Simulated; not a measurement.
Geometry relaxation of AlSiH5O (part 1 of 2)

- system: AlSiH5O
- method: RKS PBE-D4/def2-SVP

The input holds or restrains some coordinates. It belongs to a series of runs on one base structure; here: pulled along the bonds that form and break, towards end B. Figures and captions count atoms from 1; the log counts them from 0 in places.

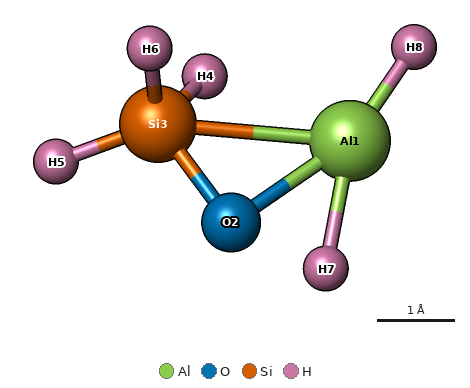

*The starting structure (ball-and-stick view, seen at an oblique angle; atoms are numbered from 1 in the order of the input). Sticks mark near contacts.*

Bond lengths as drawn: Al–H 1.56 to 1.76 Å, Al–O 1.98 Å, Al–Si 2.52 Å, H–Si 1.46 Å and O–Si 1.68 Å.

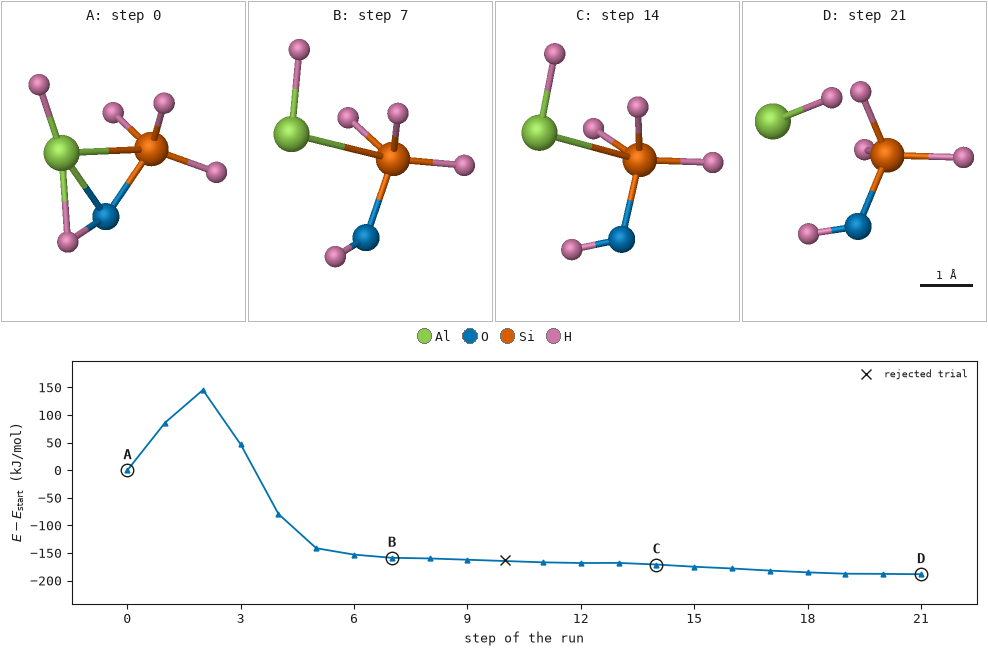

*Frames of the restrained relaxation (ball-and-stick view, seen at a tilt) above the curves, on which the letters mark them (the first geometry is step 0 here and step 1 in the log).*

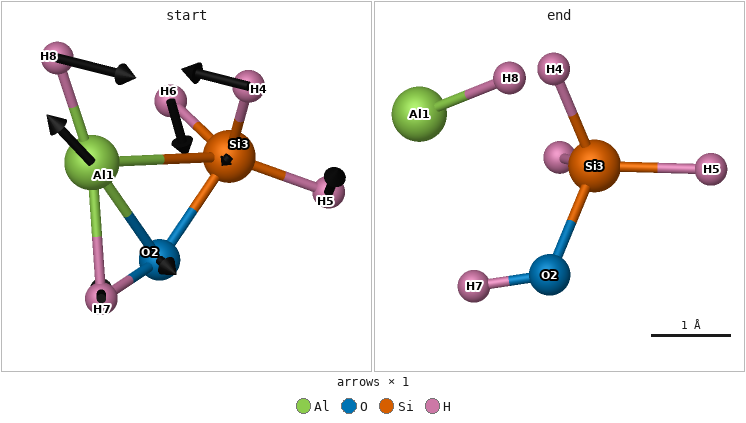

*Before (left) and after (right) the restrained relaxation, at one scale (ball-and-stick view, seen at a tilt). The black arrows give the displacements, at true length.*

The atom that moves furthest after the best rigid fit is H8 (1.29 Å). By element the largest moves are H 1.29 Å, Al 0.90 Å, O 0.36 Å, Si 0.16 Å. Among the contacts that change: Al1–H7 1.760 → 2.764 Å, Al1–O2 1.980 → 2.974 Å, Al1–Si3 2.516 → 3.165 Å, O2–H7 1.380 → 0.993 Å. New bonds form: O2–H7 (1.38 → 0.99 Å). Bonds break: Al1–H7 (1.76 → 2.76 Å), Al1–O2 (1.98 → 2.97 Å). Among the angles that change: Si3–O2–H7 143.9° → 112.1°, O2–Si3–H6 109.5° → 113.3°, O2–Si3–H5 109.5° → 105.8°. Over 21 geometry steps the energy falls by 188.3 kJ/mol. The largest force component goes from 3.2 to 0.57 eV/Å. The line search rejected the trial step at point 10 (counted from 0) and went back. (Atoms are counted from 1 in the order of the input.)

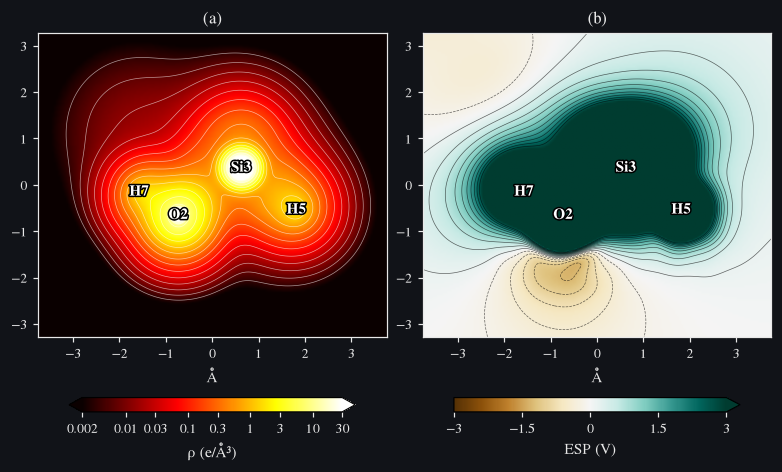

*(a) total electron density; (b) electrostatic potential on the plane of atoms O2, Si3 and H5.*

Atoms in the plane: O, Si and H. Si–O (1.70 Å): ρ at the midpoint is about 1 e/Å³.

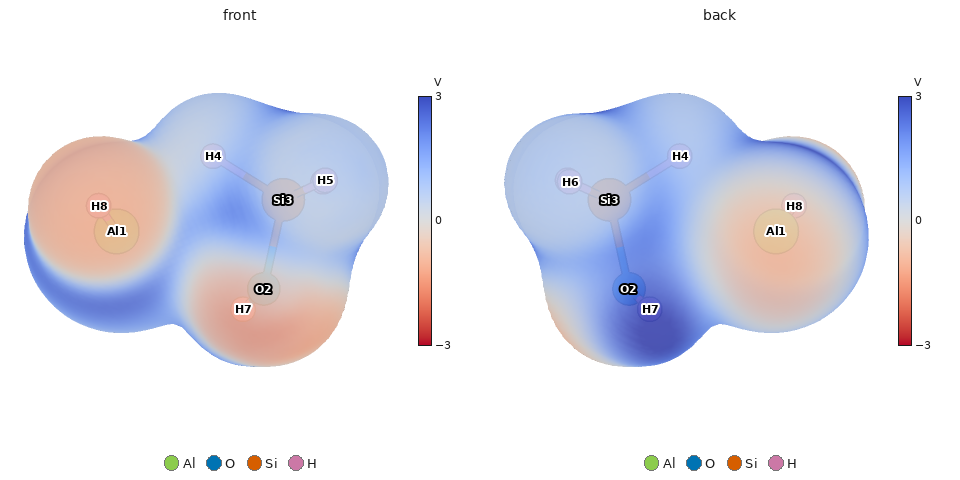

*The molecular electrostatic potential painted on the density surface at 0.004 e/bohr³, seen at a tilt and from behind; red is negative and blue positive.*

These pictures come from the run below.

## Input
```yaml
crystal:
  periodic: [false, false, false]
  atoms:
    - { symbol: Al, position_ang: [0.0, 0.0, 0.0] }
    - { symbol: O, position_ang: [1.2704, 0.0, 1.5187] }
    - { symbol: Si, position_ang: [-0.0443, -0.4067, 2.4823] }
    - { symbol: H, position_ang: [-0.9686, -1.2403, 1.7191] }
    - { symbol: H, position_ang: [0.4198, -1.1432, 3.6544] }
    - { symbol: H, position_ang: [-0.7283, 0.8095, 2.912] }
    - { symbol: H, position_ang: [1.7458, 0.0, 0.2228] }
    - { symbol: H, position_ang: [-1.351, 0.0, -0.78] }
basis:
  gaussian: { orbitals: def2-SVP }
hamiltonian:
  xc: pbe
  dispersion: d4
relax:
  f_tol: 0.15
  max_steps: 25
  restrain:
    - { distance: [1, 6], at: 1.01, k: 30.0 }
    - { distance: [0, 1], at: 2.98, k: 30.0 }
    - { distance: [0, 6], at: 2.76, k: 30.0 }
output:
  orbitals: {}
```

Launched with:
```bash
dft run input.yaml --threads 1 --pin off --max-ram 2048MiB --backend cpu --events-out ev --progress --plain --runs-dir out
```

## Log
```
The last accepted step is kept in [file] (removed where the run ends without a failure and the disk answers)
Engine: dft, x86_64-unknown-linux-gnu
Functional definition: PBE
  parameter kappa = 0.804
  parameter beta = 0.06672455060314922
  exchange = pbe_x(kappa = kappa, mu = beta*pi^2/3)
  correlation = pbe_c(beta = beta)
822 factors; their error is unknown
mean field evaluation 1: about -16575.9011 eV, gradient 6.1e1 eV
mean field evaluation 2: about -16431.8672 eV, gradient 2.0e2 eV
mean field evaluation 4: about -16582.8967 eV, gradient 1.3e1 eV
mean field evaluation 8: about -16583.7613 eV, gradient 1.7e-1 eV
mean field evaluation 16: about -16583.7077 eV, gradient 3.2e-4 eV
mean field -16583.70771967 eV, -609.4400178572 hartree, gradient 1.5e-5 eV, S^2 0.000000; 0 other end points of the search recorded, 0 dependent functions left out
the calculation of the forces begins
reference -16583.70775862 eV, -609.4400192885 hartree; 20, 20 occupied and 55, 55 virtual orbitals, 822 factors
relax step   1: F+E_penalty+E_count = -16583.85223294 eV  Δ(F+E_penalty+E_count) = +0.000e0 eV  max|allowed force component| = 3.172e0 eV/Å  E_restraint = 32.05884354 eV  max|allowed force component, restraints' pulls added| = 4.584e1 eV/Å  Δτ_max = 0.0000 Å  (28 SCF iters, accepted)
  distance O 1 - H 6 = 1.3803 Å
  distance Al 0 - O 1 = 1.9800 Å
  distance Al 0 - H 6 = 1.7600 Å
these checks for a lower state are left out or cut short: starts, cluster_reference, orbital_swaps, neighbouring_geometries, increment
822 factors; their error is unknown
mean field -16582.80544176 eV, -609.4068597556 hartree, gradient 8.7e-6 eV, S^2 0.000000; 0 other end points of the search recorded, 0 dependent functions left out
[... from here on the field's lines of each further geometry are left out, up to the last ...]
relax step   2: F+E_penalty+E_count = -16582.95694094 eV  Δ(F+E_penalty+E_count) = +8.953e-1 eV  max|allowed force component| = 6.148e0 eV/Å  E_restraint = 17.41539830 eV  max|allowed force component, restraints' pulls added| = 2.945e1 eV/Å  Δτ_max = 0.1950 Å  (35 SCF iters, accepted)
relax step   3: F+E_penalty+E_count = -16582.34421853 eV  Δ(F+E_penalty+E_count) = +6.127e-1 eV  max|allowed force component| = 8.261e0 eV/Å  E_restraint = 6.43566384 eV  max|allowed force component, restraints' pulls added| = 1.359e1 eV/Å  Δτ_max = 0.1948 Å  (34 SCF iters, accepted)
relax step   4: F+E_penalty+E_count = -16583.36703655 eV  Δ(F+E_penalty+E_count) = -1.023e0 eV  max|allowed force component| = 7.713e0 eV/Å  E_restraint = 1.00411966 eV  max|allowed force component, restraints' pulls added| = 7.713e0 eV/Å  Δτ_max = 0.1950 Å  (34 SCF iters, accepted)
relax step   5: F+E_penalty+E_count = -16584.67360105 eV  Δ(F+E_penalty+E_count) = -1.307e0 eV  max|allowed force component| = 3.202e0 eV/Å  E_restraint = 0.06182973 eV  max|allowed force component, restraints' pulls added| = 3.202e0 eV/Å  Δτ_max = 0.1950 Å  (29 SCF iters, accepted)
relax step   6: F+E_penalty+E_count = -16585.31561667 eV  Δ(F+E_penalty+E_count) = -6.420e-1 eV  max|allowed force component| = 1.297e0 eV/Å  E_restraint = 0.05374784 eV  max|allowed force component, restraints' pulls added| = 1.508e0 eV/Å  Δτ_max = 0.1944 Å  (28 SCF iters, accepted)
relax step   7: F+E_penalty+E_count = -16585.43581454 eV  Δ(F+E_penalty+E_count) = -1.202e-1 eV  max|allowed force component| = 8.103e-1 eV/Å  E_restraint = 0.03424412 eV  max|allowed force component, restraints' pulls added| = 4.540e-1 eV/Å  Δτ_max = 0.1938 Å  (27 SCF iters, accepted)
relax step   8: F+E_penalty+E_count = -16585.49580500 eV  Δ(F+E_penalty+E_count) = -5.999e-2 eV  max|allowed force component| = 1.181e0 eV/Å  E_restraint = 0.05476179 eV  max|allowed force component, restraints' pulls added| = 4.851e-1 eV/Å  Δτ_max = 0.1938 Å  (27 SCF iters, accepted)
relax step   9: F+E_penalty+E_count = -16585.50764638 eV  Δ(F+E_penalty+E_count) = -1.184e-2 eV  max|allowed force component| = 1.546e0 eV/Å  E_restraint = 0.03142768 eV  max|allowed force component, restraints' pulls added| = 6.299e-1 eV/Å  Δτ_max = 0.1512 Å  (27 SCF iters, accepted)
relax step  10: F+E_penalty+E_count = -16585.53179466 eV  Δ(F+E_penalty+E_count) = -2.415e-2 eV  max|allowed force component| = 1.468e0 eV/Å  E_restraint = 0.02647165 eV  max|allowed force component, restraints' pulls added| = 5.575e-1 eV/Å  Δτ_max = 0.0819 Å  (26 SCF iters, accepted)
relax step  11: F+E_penalty+E_count = -16585.53653787 eV  Δ(F+E_penalty+E_count) = -4.743e-3 eV  max|allowed force component| = 1.580e0 eV/Å  E_restraint = 0.04885311 eV  max|allowed force component, restraints' pulls added| = 2.463e0 eV/Å  Δτ_max = 0.1973 Å  (33 SCF iters, rejected (line search))
relax step  12: F+E_penalty+E_count = -16585.58046392 eV  Δ(F+E_penalty+E_count) = -4.867e-2 eV  max|allowed force component| = 1.242e0 eV/Å  E_restraint = 0.03278888 eV  max|allowed force component, restraints' pulls added| = 2.740e-1 eV/Å  Δτ_max = 0.0983 Å  (27 SCF iters, accepted)
relax step  13: F+E_penalty+E_count = -16585.59341963 eV  Δ(F+E_penalty+E_count) = -1.296e-2 eV  max|allowed force component| = 9.998e-1 eV/Å  E_restraint = 0.02849802 eV  max|allowed force component, restraints' pulls added| = 2.993e-1 eV/Å  Δτ_max = 0.0996 Å  (27 SCF iters, accepted)
relax step  14: F+E_penalty+E_count = -16585.59137425 eV  Δ(F+E_penalty+E_count) = +2.045e-3 eV  max|allowed force component| = 8.207e-1 eV/Å  E_restraint = 0.01730678 eV  max|allowed force component, restraints' pulls added| = 6.432e-1 eV/Å  Δτ_max = 0.1497 Å  (29 SCF iters, accepted)
relax step  15: F+E_penalty+E_count = -16585.62154053 eV  Δ(F+E_penalty+E_count) = -3.017e-2 eV  max|allowed force component| = 7.232e-1 eV/Å  E_restraint = 0.01459212 eV  max|allowed force component, restraints' pulls added| = 4.702e-1 eV/Å  Δτ_max = 0.1945 Å  (27 SCF iters, accepted)
relax step  16: F+E_penalty+E_count = -16585.66332245 eV  Δ(F+E_penalty+E_count) = -4.178e-2 eV  max|allowed force component| = 4.705e-1 eV/Å  E_restraint = 0.01766045 eV  max|allowed force component, restraints' pulls added| = 2.976e-1 eV/Å  Δτ_max = 0.1962 Å  (27 SCF iters, accepted)
relax step  17: F+E_penalty+E_count = -16585.69617953 eV  Δ(F+E_penalty+E_count) = -3.286e-2 eV  max|allowed force component| = 6.187e-1 eV/Å  E_restraint = 0.00980108 eV  max|allowed force component, restraints' pulls added| = 4.101e-1 eV/Å  Δτ_max = 0.1950 Å  (27 SCF iters, accepted)
relax step  18: F+E_penalty+E_count = -16585.73559001 eV  Δ(F+E_penalty+E_count) = -3.941e-2 eV  max|allowed force component| = 4.848e-1 eV/Å  E_restraint = 0.00664656 eV  max|allowed force component, restraints' pulls added| = 2.600e-1 eV/Å  Δτ_max = 0.1966 Å  (27 SCF iters, accepted)
relax step  19: F+E_penalty+E_count = -16585.76916050 eV  Δ(F+E_penalty+E_count) = -3.357e-2 eV  max|allowed force component| = 4.487e-1 eV/Å  E_restraint = 0.00570894 eV  max|allowed force component, restraints' pulls added| = 1.821e-1 eV/Å  Δτ_max = 0.2000 Å  (28 SCF iters, accepted)
relax step  20: F+E_penalty+E_count = -16585.79400171 eV  Δ(F+E_penalty+E_count) = -2.484e-2 eV  max|allowed force component| = 4.955e-1 eV/Å  E_restraint = 0.00503871 eV  max|allowed force component, restraints' pulls added| = 1.304e-1 eV/Å  Δτ_max = 0.2000 Å  (28 SCF iters, accepted)
relax step  21: F+E_penalty+E_count = -16585.79700576 eV  Δ(F+E_penalty+E_count) = -3.004e-3 eV  max|allowed force component| = 5.983e-1 eV/Å  E_restraint = 0.00528048 eV  max|allowed force component, restraints' pulls added| = 1.926e-1 eV/Å  Δτ_max = 0.1937 Å  (27 SCF iters, accepted)
the calculation of the forces begins
reference -16585.63106982 eV, -609.5106996712 hartree; 20, 20 occupied and 55, 55 virtual orbitals, 822 factors
relax step  22: F+E_penalty+E_count = -16585.80412794 eV  Δ(F+E_penalty+E_count) = -7.122e-3 eV  max|allowed force component| = 5.680e-1 eV/Å  E_restraint = 0.00501211 eV  max|allowed force component, restraints' pulls added| = 9.268e-2 eV/Å  Δτ_max = 0.0713 Å  (26 SCF iters, accepted)
  distance O 1 - H 6 = 0.9932 Å
  distance Al 0 - O 1 = 2.9737 Å
  distance Al 0 - H 6 = 2.7636 Å
822 factors; their error is unknown
mean field -16585.63103120 eV, -609.5106982522 hartree, gradient 1.3e-5 eV, S^2 0.000000; 1 other end points of the search recorded, 0 dependent functions left out
the calculation of the forces begins
reference -16585.63106982 eV, -609.5106996712 hartree; 20, 20 occupied and 55, 55 virtual orbitals, 822 factors
Total energy: -16585.80416656 eV, -609.5170608592 hartree
Atom 0 at    -0.626521     0.294564    -0.571432 Å, force     0.077802    -0.123275     0.078147 eV/Å
Atom 1 at     1.442004    -0.450639     1.430734 Å, force    -0.096986     0.568003    -0.334302 eV/Å
Atom 2 at     0.103638    -0.267057     2.456142 Å, force     0.041970    -0.034651    -0.019983 eV/Å
Atom 3 at    -1.168730    -0.143379     1.615058 Å, force     0.014200    -0.001388    -0.015205 eV/Å
Atom 4 at     0.029354    -1.526318     3.259576 Å, force     0.003883     0.018400    -0.010085 eV/Å
Atom 5 at     0.179208     0.961726     3.318668 Å, force     0.006572    -0.028841    -0.011067 eV/Å
Atom 6 at     1.671233     0.393856     0.960860 Å, force    -0.084151    -0.482489     0.266709 eV/Å
Atom 7 at    -1.286385    -1.243452    -0.740306 Å, force     0.036710     0.084241     0.045785 eV/Å
Dipole moment:     0.021937     0.170276     0.258977 e Å
```

Timing: the PBE-D4/def2-SVP relaxation behind this (8 atoms in its input) took 23 s on one thread of Intel Xeon 6975P-C (Granite Rapids), with a peak memory of 0.15 GiB. The host was shared, and the program was a development build.
